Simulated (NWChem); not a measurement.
# Single-point calculation of BNH4 (charge +1)

The run: single-point calculation of BNH4, charge +1, multiplicity 2. Method and program: r2SCAN/cc-pVTZ, UKS (NWChem 7.3.0).

The geometry is that of the parent species in another charge or spin state. The geometry comes from this level: PBE0-D4/def2-TZVP.

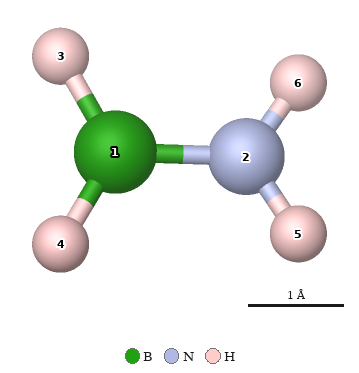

The structure (ball-and-stick view, seen at a tilt; atoms are numbered from 1 in the order of the input). Bond lengths as drawn: B–H 1.20 Å, B–N 1.38 Å and H–N 1.01 Å.

Input file:
```
START sp
memory 2200 mb
charge 1

GEOMETRY units angstrom noautosym nocenter noautoz
 B     -0.128200    -0.679600    -0.025600
 N      0.146100     0.677400     0.010800
 H      0.225800    -1.368000     0.887500
 H     -0.712000    -1.128700    -0.969200
 H     -0.121600     1.313700    -0.720800
 H      0.632000     1.121400     0.771300
END

BASIS spherical bse
 * library cc-pVTZ
END

DFT
 xc r2scan
 mult 2
 grid medium
 convergence energy 1e-08
 maxiter 100
 mulliken
 noprint "final vectors analysis"
END

TASK dft energy
```

Run as:
```bash
nwchem sp.nw > sp.out
```

Log:
```
Northwest Computational Chemistry Package (NWChem) 7.3.0
             --------------------------------------------------------

           Job information
           ---------------

    nwchem branch   = 7.3.0
    use scalapack   = T
    input           = sp.nw
    prefix          = sp.
    data base       = ./sp.db
    status          = startup
    nproc           =        1

           Memory information
           ------------------

    heap     =     72089596 doubles =      550.0 Mbytes
    stack    =     72089601 doubles =      550.0 Mbytes
    global   =    144179200 doubles =     1100.0 Mbytes (distinct from heap & stack)
    total    =    288358397 doubles =     2200.0 Mbytes
    verify   = yes
    hardfail = no

           Directory information
           ---------------------

  0 permanent = .
  0 scratch   = .

                                NWChem Input Module
                                -------------------

 Scaling coordinates for geometry "geometry" by  1.889725989
 (inverse scale =  0.529177249)

                             Geometry "geometry" -> ""
                             -------------------------

 Output coordinates in angstroms (scale by  1.889725989 to convert to a.u.)

  No.       Tag          Charge          X              Y              Z
 ---- ---------------- ---------- -------------- -------------- --------------
    1 B                    5.0000    -0.12820000    -0.67960000    -0.02560000
    2 N                    7.0000     0.14610000     0.67740000     0.01080000
    3 H                    1.0000     0.22580000    -1.36800000     0.88750000
    4 H                    1.0000    -0.71200000    -1.12870000    -0.96920000
    5 H                    1.0000    -0.12160000     1.31370000    -0.72080000
    6 H                    1.0000     0.63200000     1.12140000     0.77130000

      Atomic Mass
      -----------

      B                 11.009310
      N                 14.003070
      H                  1.007825

 Effective nuclear repulsion energy (a.u.)      32.3160953887

            Nuclear Dipole moment (a.u.)
            ----------------------------
        X                 Y               Z
 ---------------- ---------------- ----------------
     0.7670397788     2.4230066626    -0.1579810926

            XYZ format geometry
            -------------------
     6
 geometry
 B                    -0.12820000    -0.67960000    -0.02560000
 N                     0.14610000     0.67740000     0.01080000
 H                     0.22580000    -1.36800000     0.88750000
 H                    -0.71200000    -1.12870000    -0.96920000
 H                    -0.12160000     1.31370000    -0.72080000
 H                     0.63200000     1.12140000     0.77130000

 ==============================================================================
                                internuclear distances
 ------------------------------------------------------------------------------
       center one      |      center two      | atomic units |  angstroms
 ------------------------------------------------------------------------------
    2 N                |   1 B                |     2.61713  |     1.38492
    3 H                |   1 B                |     2.26212  |     1.19706
    4 H                |   1 B                |     2.26207  |     1.19704
    5 H                |   2 N                |     1.90082  |     1.00587
    6 H                |   2 N                |     1.90065  |     1.00578
 ------------------------------------------------------------------------------
                         number of included internuclear distances:          5
 ==============================================================================

 ==============================================================================
                                 internuclear angles
 ------------------------------------------------------------------------------
        center 1       |       center 2       |       center 3       |  degrees
 ------------------------------------------------------------------------------
    2 N                |   1 B                |   3 H                |   119.00
    2 N                |   1 B                |   4 H                |   119.01
    3 H                |   1 B                |   4 H                |   121.99
    1 B                |   2 N                |   5 H                |   123.23
    1 B                |   2 N                |   6 H                |   123.24
    5 H                |   2 N                |   6 H                |   113.53
 ------------------------------------------------------------------------------
                            number of included internuclear angles:          6
 ==============================================================================

 Summary of "ao basis" -> "" (spherical)
 ------------------------------------------------------------------------------
       Tag                 Description            Shells   Functions and Types
 ---------------- ------------------------------  ------  ---------------------
 *                          cc-pVTZ                   on all atoms

                                 NWChem DFT Module
                                 -----------------

                      Basis "ao basis" -> "ao basis" (spherical)
                      -----
  [basis functions not shown]

 Summary of "ao basis" -> "ao basis" (spherical)
 ------------------------------------------------------------------------------
       Tag                 Description            Shells   Functions and Types
 ---------------- ------------------------------  ------  ---------------------
 B                          cc-pVTZ                 10       30   4s3p2d1f
 N                          cc-pVTZ                 10       30   4s3p2d1f
 H                          cc-pVTZ                  6       14   3s2p1d

 Summary of "ao basis" -> "ao basis" (spherical)
 ------------------------------------------------------------------------------
       Tag                 Description            Shells   Functions and Types
 ---------------- ------------------------------  ------  ---------------------
 B                          cc-pVTZ                 10       30   4s3p2d1f
 N                          cc-pVTZ                 10       30   4s3p2d1f
 H                          cc-pVTZ                  6       14   3s2p1d

  Caching 1-el integrals
  itol2e modified to match energy
  convergence criterion.
  tol_rho modified to match energy
  convergence criterion.

            General Information
            -------------------
          SCF calculation type: DFT
          Wavefunction type:  spin polarized.
          No. of atoms     :     6
          No. of electrons :    15
           Alpha electrons :     8
            Beta electrons :     7
          Charge           :     1
          Spin multiplicity:     2
          Use of symmetry is: off; symmetry adaption is: off
          Maximum number of iterations: 100
          AO basis - number of functions:   116
                     number of shells:    44
          Convergence on energy requested:  1.00D-08
          Convergence on density requested:  1.00D-05
          Convergence on gradient requested:  5.00D-04

              XC Information
              --------------
                      r^2SCAN Method XC Functional
               r^2SCAN metaGGA Exchange Functional  1.000
                     r^2SCAN Correlation Potential  1.000

             Grid Information
             ----------------
          Grid used for XC integration:  medium
          Radial quadrature: Mura-Knowles
          Angular quadrature: Lebedev.
          Tag              B.-S. Rad. Rad. Pts. Rad. Cut. Ang. Pts.
          ---              ---------- --------- --------- ---------
          B                   0.85       49           8.0       434
          N                   0.65       49           8.0       434
          H                   0.35       45          10.0       434
          Grid pruning is: on
          Number of quadrature shells:   278
          Spatial weights used:  Erf1

          Convergence Information
          -----------------------
          Convergence aids based upon iterative change in
          total energy or number of iterations.
          Levelshifting, if invoked, occurs when the
          HOMO/LUMO gap drops below (HL_TOL):  1.00D-02
          DIIS, if invoked, will attempt to extrapolate
          using up to (NFOCK): 10 stored Fock matrices.

                    Damping( 0%)  Levelshifting(0.5)       DIIS
                  --------------- ------------------- ---------------
          dE  on:    start            ASAP                start
          dE off:    2 iters        100 iters           100 iters

      Screening Tolerance Information
      -------------------------------
          Density screening/tol_rho:  1.00D-11
          AO Gaussian exp screening on grid/accAOfunc:  18
          CD Gaussian exp screening on grid/accCDfunc:  20
          XC Gaussian exp screening on grid/accXCfunc:  20
          Schwarz screening/accCoul:  1.00D-09

      Superposition of Atomic Density Guess
      -------------------------------------

 Sum of atomic energies:         -80.84330764

 Renormalizing density from      16.00 to     15

      Non-variational initial energy
      ------------------------------

 Total energy =     -78.033535
 1-e energy   =    -160.581124
 2-e energy   =      50.231493
 HOMO         =      -0.714757
 LUMO         =      -0.336976

   Time after variat. SCF:      1.0

     ---------------------------------------------
      Total Density - Mulliken Population Analysis
     ---------------------------------------------

    Atom       Charge   Shell Charges
 -----------   ------   -------------------------------------------------------
    1 B    5     4.75   1.99  0.20  0.89  0.26  0.50  0.71  0.08  0.05  0.05  0.02
    2 N    7     7.90   1.97  0.25  1.00  0.34  1.40  2.25  0.68  0.00  0.01  0.00
    3 H    1     0.60   0.17  0.32  0.10  0.00  0.00  0.00
    4 H    1     0.60   0.17  0.32  0.10  0.00  0.00  0.00
    5 H    1     0.58   0.19  0.29  0.04  0.02  0.03  0.01
    6 H    1     0.58   0.19  0.29  0.04  0.02  0.03  0.01

     --------------------------------------------
      Spin Density - Mulliken Population Analysis
     --------------------------------------------

    Atom       Charge   Shell Charges
 -----------   ------   -------------------------------------------------------
    1 B    5     0.45  -0.00 -0.00  0.00  0.00  0.16  0.24  0.04  0.00  0.00  0.00
    2 N    7     0.03   0.00  0.00  0.00  0.00  0.01  0.02 -0.00  0.00  0.01  0.00
    3 H    1     0.24   0.07  0.13  0.04  0.00  0.00  0.00
    4 H    1     0.24   0.07  0.13  0.04  0.00  0.00  0.00
    5 H    1     0.02   0.01  0.01 -0.00  0.00 -0.00  0.00
    6 H    1     0.02   0.01  0.01 -0.00  0.00 -0.00  0.00
   Time prior to 1st pass:      1.1

 Grid_pts file          = ./sp.gridpts.0
 Record size in doubles =  12289        No. of grid_pts per rec  =   3070
 Max. records in memory =     45        Max. recs in file   = *********

           Memory utilization after 1st SCF pass:
           Heap Space remaining (MW):       37.98            37978164
          Stack Space remaining (MW):       72.09            72088452

   convergence    iter        energy       DeltaE   RMS-Dens  Diis-err    time
 ---------------- ----- ----------------- --------- --------- ---------  ------
 d= 0,ls=0.0,diis     1    -81.3427503468 -1.14D+02  5.66D-03  6.46D-01     6.6
                                                     6.00D-03  5.98D-01
 d= 0,ls=0.0,diis     2    -80.5310768485  8.12D-01  4.60D-03  1.98D+00    10.7
                                                     5.29D-03  1.50D+00
 d= 0,ls=0.0,diis     3    -81.5316581011 -1.00D+00  1.12D-03  9.53D-02    14.9
                                                     4.59D-03  8.83D-02
 d= 0,ls=0.0,diis     4    -81.5118406715  1.98D-02  8.94D-04  1.83D-01    19.3
                                                     3.86D-04  8.77D-02
 d= 0,ls=0.0,diis     5    -81.5680300239 -5.62D-02  7.56D-04  7.06D-02    25.6
                                                     3.64D-04  3.50D-02
  Resetting Diis
 d= 0,ls=0.0,diis     6    -81.5946452948 -2.66D-02  3.82D-04  1.26D-02    31.8
                                                     1.82D-04  6.21D-03
 d= 0,ls=0.5,diis     7    -81.5997710765 -5.13D-03  1.64D-04  1.36D-03    37.9
                                                     1.08D-04  6.61D-04
 d= 0,ls=0.5,diis     8    -81.6003145201 -5.43D-04  4.84D-05  2.31D-04    44.1
                                                     3.93D-05  2.52D-04
 d= 0,ls=0.5,diis     9    -81.6003996468 -8.51D-05  1.75D-05  1.25D-05    48.9
                                                     1.86D-05  2.61D-05
 d= 0,ls=0.5,diis    10    -81.6004112876 -1.16D-05  9.88D-06  1.40D-06    54.1
                                                     9.98D-06  3.31D-06
 d= 0,ls=0.5,diis    11    -81.6004137215 -2.43D-06  5.58D-06  3.38D-07    59.5
                                                     4.79D-06  5.02D-07
 d= 0,ls=0.5,diis    12    -81.6004143111 -5.90D-07  2.96D-06  8.69D-08    64.0
                                                     2.12D-06  8.35D-08
 d= 0,ls=0.5,diis    13    -81.6004144467 -1.36D-07  1.53D-06  2.23D-08    69.0
                                                     1.05D-06  1.77D-08
 d= 0,ls=0.5,diis    14    -81.6004144792 -3.25D-08  8.35D-07  6.18D-09    74.9
                                                     5.85D-07  3.54D-09
 d= 0,ls=0.5,diis    15    -81.6004144879 -8.67D-09  4.45D-07  1.67D-09    81.4
                                                     3.52D-07  1.20D-09

         Total DFT energy =      -81.600414491049
      One electron energy =     -168.092937439033
           Coulomb energy =       66.337826581072
    Exchange-Corr. energy =      -12.161399021769
 Nuclear repulsion energy =       32.316095388681

 Numeric. integr. density =       15.000000204525

     Total iterative time =     86.8s

     ---------------------------------------------
      Total Density - Mulliken Population Analysis
     ---------------------------------------------

    Atom       Charge   Shell Charges
 -----------   ------   -------------------------------------------------------
    1 B    5     5.00   1.98  0.15  0.76  0.20  0.64  1.01  0.14  0.04  0.06  0.01
    2 N    7     6.70   1.96  0.23  0.93  0.30  1.03  1.72  0.52  0.00  0.02  0.00
    3 H    1     0.89   0.26  0.48  0.13  0.00  0.01  0.00
    4 H    1     0.89   0.26  0.48  0.13  0.00  0.01  0.00
    5 H    1     0.77   0.26  0.42  0.02  0.02  0.04  0.01
    6 H    1     0.77   0.26  0.42  0.02  0.02  0.04  0.01

     --------------------------------------------
      Spin Density - Mulliken Population Analysis
     --------------------------------------------

    Atom       Charge   Shell Charges
 -----------   ------   -------------------------------------------------------
    1 B    5     0.05  -0.00 -0.00 -0.00 -0.00  0.01  0.02  0.01  0.01  0.01  0.00
    2 N    7     1.02  -0.00  0.01  0.03  0.01  0.27  0.47  0.24 -0.00 -0.00 -0.00
    3 H    1    -0.00  -0.00  0.00 -0.00  0.00  0.00  0.00
    4 H    1    -0.00  -0.00  0.00 -0.00  0.00  0.00  0.00
    5 H    1    -0.03  -0.01 -0.03 -0.01  0.00  0.00  0.00
    6 H    1    -0.03  -0.01 -0.03 -0.01  0.00  0.00  0.00

     -------------------------------------------
      Total Density - Lowdin Population Analysis
     -------------------------------------------

    Atom       Charge   Shell Charges
 -----------   ------   -------------------------------------------------------
    1 B    5     4.99   1.59  0.32  0.57  0.23  0.58  0.93  0.30  0.09  0.28  0.10
    2 N    7     6.06   1.56  0.38  0.64  0.26  0.95  1.43  0.71  0.01  0.12  0.01
    3 H    1     1.01   0.25  0.44  0.23  0.01  0.08  0.01
    4 H    1     1.01   0.25  0.44  0.23  0.01  0.08  0.01
    5 H    1     0.97   0.25  0.34  0.11  0.04  0.18  0.06
    6 H    1     0.97   0.25  0.34  0.11  0.04  0.18  0.06

     ------------------------------------------
      Spin Density - Lowdin Population Analysis
     ------------------------------------------

    Atom       Charge   Shell Charges
 -----------   ------   -------------------------------------------------------
    1 B    5     0.16  -0.00 -0.00  0.00  0.00  0.01  0.04  0.02  0.01  0.05  0.02
    2 N    7     0.76  -0.00  0.01  0.01 -0.00  0.26  0.34  0.15 -0.00 -0.00 -0.00
    3 H    1     0.00  -0.00 -0.00 -0.00  0.00  0.00  0.00
    4 H    1     0.00  -0.00 -0.00 -0.00  0.00  0.00  0.00
    5 H    1     0.04  -0.01 -0.01 -0.00  0.00  0.04  0.02
    6 H    1     0.04  -0.01 -0.01 -0.00  0.00  0.04  0.02

   alpha - beta orbital overlaps
   -----------------------------

   alpha      1      2      3      4      5      6      7      8      9     10
    beta      1      2      3      4      5      8      6      7      9     10
 overlap   1.000  1.000  0.998  0.999  1.000  0.985  0.999  1.000  0.986  0.998

   alpha     11     12     13     14     15     16     17     18     19     20
    beta     11     12     13     14     16     17     15     18     19     20
 overlap   0.997  0.991  0.988  0.997  0.998  0.988  0.999  0.990  0.999  0.981

   alpha     21     22     23     24     25     26     27     28     29     30
    beta     22     21     23     24     25     26     27     28     29     30
 overlap   0.910  0.989  0.805  0.915  0.807  0.991  0.999  0.992  0.998  0.996

   alpha     31     32     33     34     35     36     37     38     39     40
    beta     31     32     33     34     35     36     37     38     39     40
 overlap   0.999  0.999  0.999  0.907  0.906  0.999  0.995  1.000  0.990  0.999

   alpha     41     42     43     44     45     46     47     48     49     50
    beta     42     41     43     46     44     45     47     48     49     50
 overlap   0.936  0.994  0.937  0.999  0.999  0.996  1.000  1.000  0.999  1.000

   alpha     51     52     53     54     55     56     57     58     59     60
    beta     51     52     53     54     55     56     57     58     59     60
 overlap   1.000  0.997  0.999  0.996  1.000  0.998  0.999  0.996  1.000  0.997

   alpha     61     62     63     64     65     66     67     68     69     70
    beta     61     62     63     64     66     65     67     68     69     70
 overlap   1.000  0.999  1.000  0.999  0.992  0.999  0.998  0.999  0.999  0.997

   alpha     71     72     73     74     75     76     77     78     79     80
    beta     71     72     73     74     75     76     77     78     79     80
 overlap   0.992  0.997  0.999  0.998  0.997  0.999  0.997  1.000  0.998  0.995

   alpha     81     82     83     84     85     86     87     88     89     90
    beta     81     82     83     85     84     86     87     88     89     91
 overlap   0.991  0.989  0.998  0.999  0.991  0.996  0.991  0.988  0.999  0.992

   alpha     91     92     93     94     95     96     97     98     99    100
    beta     90     92     93     94     96     95     98     97     99    100
 overlap   0.960  0.970  0.998  0.999  0.931  0.999  0.997  0.998  0.931  0.999

   alpha    101    102    103    104    105    106    107    108    109    110
    beta    101    102    103    104    105    106    108    107    110    109
 overlap   0.998  1.000  0.999  0.995  0.997  1.000  1.000  0.999  1.000  0.999

   alpha    111    112    113    114    115    116
    beta    111    112    113    114    115    116
 overlap   1.000  0.999  1.000  1.000  1.000  1.000

     --------------------------
     Expectation value of S2:
     --------------------------
      <S2> =      0.7546 (Exact =     0.7500)

 center of mass
 --------------
 x =   0.04286768 y =   0.12633472 z =  -0.01054373

 moments of inertia (a.u.)
 ------------------
          72.952702090309         -11.973352962168          -5.495688698639
         -11.973352962168          15.413715522266          -0.361003751948
          -5.495688698639          -0.361003751948          67.856796237207

     Multipole analysis of the density
     ---------------------------------

     L   x y z        total         alpha         beta         nuclear
     -   - - -        -----         -----         ----         -------
     0   0 0 0      1.000000     -8.000000     -7.000000     16.000000

     1   1 0 0      0.258873     -0.375875     -0.132292      0.767040
     1   0 1 0      1.195539     -1.173307     -0.054161      2.423007
     1   0 0 1      0.018087      0.079989      0.096079     -0.157981

     2   2 0 0     -7.624900     -6.631664     -5.291843      4.298607
     2   1 1 0      0.634897     -3.626527     -3.495354      7.756778
     2   1 0 1      0.417352     -2.212793     -2.701573      5.331719
     2   0 2 0     -4.662318    -24.029570    -22.236038     41.603290
     2   0 1 1     -0.031052      0.041065      0.156227     -0.228344
     2   0 0 2     -7.171466     -8.969217     -8.363908     10.161658

 Task  times  cpu:       87.9s     wall:       87.9s
 Total times  cpu:       87.9s     wall:       87.9s
```

Key numbers:

- outcome: converged
- total energy: −81.600414 hartree
- basis functions: 116
- ⟨S²⟩: 0.755
- hardware: 1 thread of Intel Xeon @ 2.50GHz (Skylake/Cascade Lake), 12 GiB of memory available, shared host
- wall time: 89 s
- peak memory: 0.12 GiB
